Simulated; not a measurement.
CH$_{6}$AsPS: several calculations on one system

**1. Relaxation**

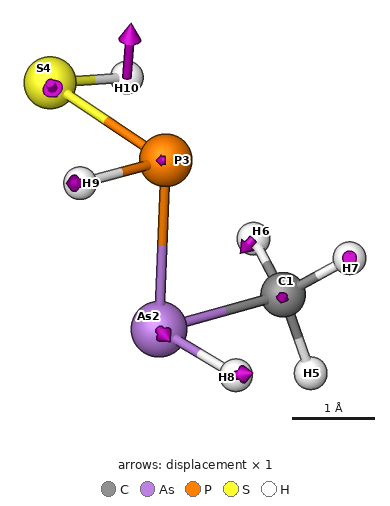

This is a relaxation of CH₆AsPS. The starting structure is drawn; purple arrows show the displacements, at their true length. The two geometries are superimposed by the best rigid fit.

A ball-and-stick model, seen from a free direction.

The run was meant to prepare an end point of a later path (hydrogen shift) calculation, from a guessed geometry; whether the relaxed structure still is that end point isn't judged here.

All numbers below come from an electronic-structure code, RKS B3LYP-D4/def2-SVP.

Input file:
```yaml
crystal:
  periodic: [false, false, false]
  atoms:
    - { symbol: C, position_ang: [-0.7906, -0.2537, -1.2192] }
    - { symbol: As, position_ang: [-0.9757, -0.4071, 0.7243] }
    - { symbol: P, position_ang: [1.2892, -0.2975, 0.9929] }
    - { symbol: S, position_ang: [1.4124, 1.8503, 1.2881] }
    - { symbol: H, position_ang: [-1.8209, -0.4456, -1.7065] }
    - { symbol: H, position_ang: [-0.5539, 0.8491, -1.4834] }
    - { symbol: H, position_ang: [-0.0512, -0.907, -1.6287] }
    - { symbol: H, position_ang: [-0.9219, -1.9484, 0.6315] }
    - { symbol: H, position_ang: [1.2642, -0.5735, 2.4706] }
    - { symbol: H, position_ang: [1.2316, 2.0823, -0.0666] }
basis:
  gaussian: { orbitals: def2-SVP }
hamiltonian:
  xc: b3lyp
  dispersion: d4
relax:
  f_tol: 0.02
  max_steps: 50
output:
  orbitals: {}
```

Run as
```bash
dft run input.yaml --threads 2 --pin off --max-ram 3072MiB --backend cpu --events-out ev --progress --plain --runs-dir out
```

### Which element moves most?

Hydrogen: up to 0.77 Å, against 0.34 Å for sulfur.

### What did the optimiser do to the structure, and how much energy did it gain?

After 10 accepted moves (13 points after the start) the energy has fallen by 8.39 kcal/mol. The largest force component goes from 2.4 to 0.011 eV/Å. The line search rejected the trial steps at points 7, 9, 12 of the run, counted from 0. The forces were under the threshold at step 10 (counted from 0), but the run went on from there. H10 moves most after the best rigid fit: 0.77 Å. By element the largest moves are H 0.77 Å, S 0.34 Å, As 0.26 Å, C 0.13 Å, P 0.13 Å. Near-neighbour distances that change, for instance: As2–P3 2.283 → 2.381 Å, P3–H9 1.503 → 1.429 Å, C1–H5 1.156 → 1.100 Å, S4–H10 1.386 → 1.354 Å. Among the angles between lasting bonds that change: C1–As2–H8 90.9° → 95.6°, H5–C1–H6 104.1° → 108.8°, P3–S4–H10 91.4° → 94.1°. Among other motions, groups turn about P3–S4 by about 45°.

**2. Relaxation**

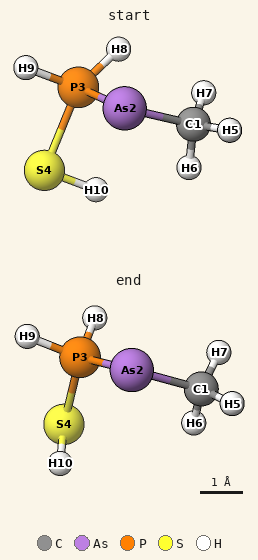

The structure of CH$_{6}$AsPS before (top) and after (bottom) a relaxation, at one scale.

A ball-and-stick model, seen at a tilt.

The run was meant to prepare an end point of a later path (hydrogen shift) calculation, from a guessed geometry; whether the relaxed structure still is that end point isn't judged here.

These are results of an electronic-structure code, RKS B3LYP-D4/def2-SVP, not measurements. (no spin polarisation; force threshold 0.02 eV/Å; at most 50 steps)

Q: Summarise the run.

A: The largest move after the best rigid fit is that of H10, 1.06 Å. Largest moves by element: H 1.06 Å, S 0.99 Å, P 0.28 Å, As 0.22 Å, C 0.20 Å. Near-neighbour distances that change, for instance: P3–H9 1.503 → 1.416 Å, As2–P3 2.283 → 2.201 Å, C1–H5 1.156 → 1.101 Å, C1–As2 1.958 → 2.012 Å. Among the angles between lasting bonds that change: S4–P3–H8 143.0° → 93.5°, As2–P3–H8 94.6° → 122.1°, As2–P3–S4 96.9° → 122.2°. Among other motions, groups turn about C1–As2 by about 20°. Over 28 accepted moves (32 points after the start) the energy falls by 193.5 kJ/mol. The largest force component goes from 2.8 to 0.015 eV/Å. The line search rejected the trial steps at points 13, 22, 26, 28 of the run, counted from 0. The run took 2.2 min on 2 threads of Intel(R) Xeon(R) Platinum 8259CL CPU @ 2.50GHz (Skylake/Cascade Lake), on a shared host, peak memory 0.3 GiB.

**3. Path**

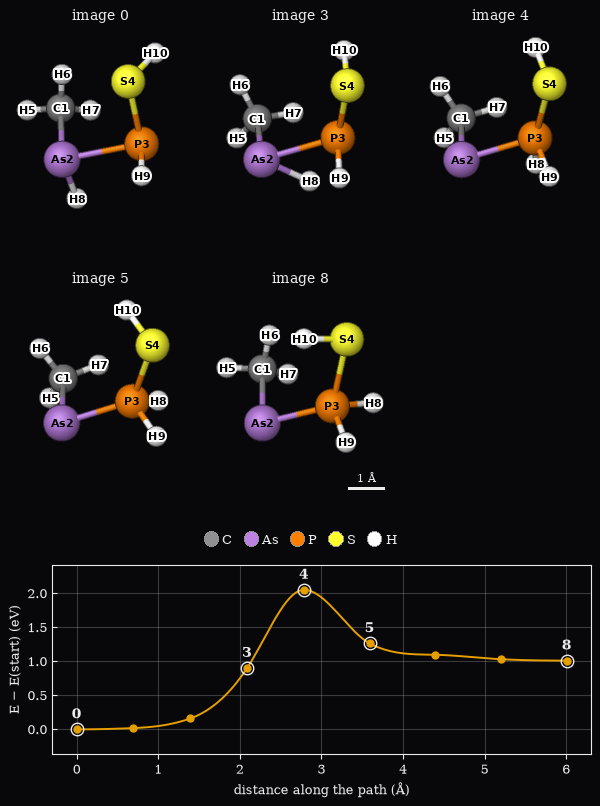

A search for the minimum-energy path of CH6AsPS by the nudged elastic band. Images are numbered from 0 (start) to 8 (end). A ball-and-stick model, seen from a free direction.

Theory: RKS B3LYP-D4/def2-SVP. Run with 7 movable images; climbing image; force threshold 0.05 eV/Å; iteration limit 47; starting path through a guess of the saddle point.

**Describe the mechanism and the energy profile.**

A hydrogen atom shifts from one atom to another. Breaking: As2–H8 (1.54 → 2.22 at the top → 3.20 Å). Forming: P3–H8 (2.89 → 1.49 at the top → 1.43 Å). The highest point, image 4, lies 2.05 eV above the start and 1.04 eV above the end; the end is at +1.01 eV relative to the start. The band converged in 15 iterations. The largest component of the band force went from 17 to 0.037 eV/Å. The climbing image converged on the top of the path. Its vibrational analysis gives one imaginary mode (805i cm⁻¹), as a transition state must have.
